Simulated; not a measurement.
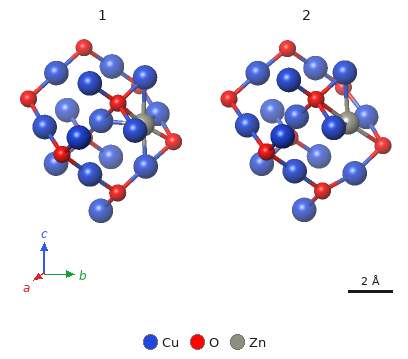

Two geometries of a defect cell of composition Cu32O16Zn (cell charge +2), drawn at one scale. One is the start of a relaxation, the other its converged end. A ball-and-stick model of the atoms within 4.2 Å of the atom that moves most (axes of the cell of the calculation (origin shifted)), seen slightly off an axis.

Method: DFT, PBEsol, PAW, plane waves. (plane-wave cutoff 420 eV; k-point mesh 1 × 1 × 1; mesh shifted by (0.25, 0.25, 0.25); no spin polarisation; atoms relaxed in a fixed cell; force threshold 0.03 eV/Å; at most 80 steps)

Which of the two is the end point?

Answer. Structure 2 is the relaxed one. The atom that moves furthest is a Cu atom (0.46 Å along [1 −2 1]). Largest moves by element: Cu 0.46 Å, O 0.37 Å, Zn 0.21 Å. The cell stays as it was. Among the contacts that change: Cu–Zn 1.921 → 2.387 Å, O–Zn 1.753 → 2.204 Å, Cu–Zn 1.946 → 2.385 Å, O–Zn 1.957 → 2.191 Å. Bond angles that change, for instance: O–Cu–O 178.9° → 161.4°, O–Cu–O 178.2° → 163.7°, Cu–O–Cu 110.5° → 123.5°. Over 5 geometry steps the energy falls by 4.818 eV per cell of the calculation. Largest force component: 8 eV/Å at the start, 0.0077 eV/Å at the end. The run took 5.2 s on 1 × NVIDIA GB200 with 8 threads of Arm Neoverse-V2, peak memory 1.9 GiB.

Limits of the set-up: the periodic images lie only 8.4 Å apart, so the values are limited by the cell's size; the cell is charged, on a uniform background, and energies carry no finite-size correction.
